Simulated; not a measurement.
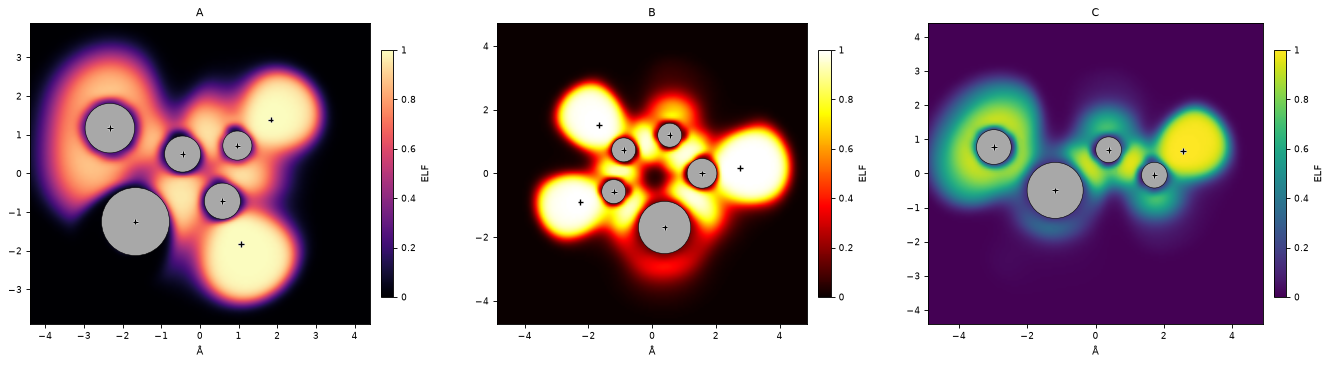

The electron localisation function of 3 systems, each on a plane through atoms (crosses mark nuclei in the plane; grey discs cover the cores).

Theory: isolated molecule in a Gaussian basis; Kohn-Sham density functional theory, functional PBE0.

System 1: C$_{3}$H$_{7}$BGe (SMILES [BH]1CC=[CH][GeH2]1), the plane of atoms C2, C1 and B4. Geometry: r2SCAN-D4/def2-SVP.

```xyz
12

C    -0.6529    1.8627    2.2023
C    -0.3921    0.4418    1.7435
C    -0.4389    0.1117    0.4380
B    -0.9675    2.8338    1.0100
Ge   -0.8677    1.6541   -0.6830
H    -1.2035    4.0059    1.1692
H    -1.4811    1.9090    2.9424
H     0.2013    2.2672    2.7878
H    -0.1628   -0.3121    2.5117
H    -0.2490   -0.9176    0.1153
H     0.2422    1.9716   -1.7046
H    -2.1673    1.4585   -1.4888
```

System 2: C$_{3}$H$_{8}$Cl$_{2}$Ge, the plane of atoms C2, Ge6 and Cl5. Geometry: B3LYP/6-31G*.

```yaml
atoms:
  - { symbol: C, position_ang: [-0.5086, -1.0144, 0.2456] }
  - { symbol: C, position_ang: [-0.4597, -1.9225, 1.4813] }
  - { symbol: C, position_ang: [2.1107, -0.3347, 3.0026] }
  - { symbol: Cl, position_ang: [-1.0435, 0.6128, 3.6270] }
  - { symbol: Cl, position_ang: [0.2101, -2.4995, 4.7242] }
  - { symbol: Ge, position_ang: [0.2894, -1.0477, 3.0763] }
  - { symbol: H, position_ang: [0.4908, -0.6792, -0.0550] }
  - { symbol: H, position_ang: [-0.9433, -1.5504, -0.6064] }
  - { symbol: H, position_ang: [-1.1218, -0.1254, 0.4260] }
  - { symbol: H, position_ang: [0.1550, -2.8129, 1.3028] }
  - { symbol: H, position_ang: [-1.4590, -2.2700, 1.7624] }
  - { symbol: H, position_ang: [2.8111, -1.1449, 2.7808] }
  - { symbol: H, position_ang: [2.3602, 0.1074, 3.9695] }
  - { symbol: H, position_ang: [2.1741, 0.4318, 2.2253] }
```

System 3: CH$_{2}$B$_{2}$BrLi, the molecular plane. Geometry: r2SCAN-D4/def2-SVP.

```yaml
atoms:
  - { symbol: C, position_ang: [-0.9598, 0.8061, -0.8658] }
  - { symbol: B, position_ang: [-0.3839, 0.5689, 0.4860] }
  - { symbol: B, position_ang: [-0.1242, -0.3564, -0.7875] }
  - { symbol: Br, position_ang: [0.7413, -1.9539, -1.6117] }
  - { symbol: Li, position_ang: [0.9875, -1.2649, 0.7855] }
  - { symbol: H, position_ang: [-0.3710, 1.0357, 1.6028] }
  - { symbol: H, position_ang: [-1.6019, 1.4786, -1.4345] }
```

Q: Which map belongs to which system?

A: Panel A is system 3, CH$_{2}$B$_{2}$BrLi: the plane holds C, B, Br, Li and H. C–B (1.43 Å): the ELF peaks at about 0.85 between the atoms: localised, covalent bonding. Panel B is system 1, C$_{3}$H$_{7}$BGe: the plane holds C, B, Ge and H. C–C (1.35 Å): the ELF peaks at about 0.90 between the atoms (a covalent bond). Panel C is system 2, C$_{3}$H$_{8}$Cl$_{2}$Ge: the plane holds C, Cl, Ge and H. C–C (1.53 Å): the ELF peaks at about 0.95 between the atoms, as expected for a shared electron pair.

Run times: 3 timed runs behind this (inputs of 7 to 14 atoms) needed 8.4 to 17 s of wall time each, on 1 to 2 threads of various Intel Xeon processors. Launch command of the longest: `dft run input.yaml --threads 2 --pin off --max-ram 4350MiB --events-out events.jsonl --progress --plain --runs-dir runs`. The hosts were shared, and the program was a development build.
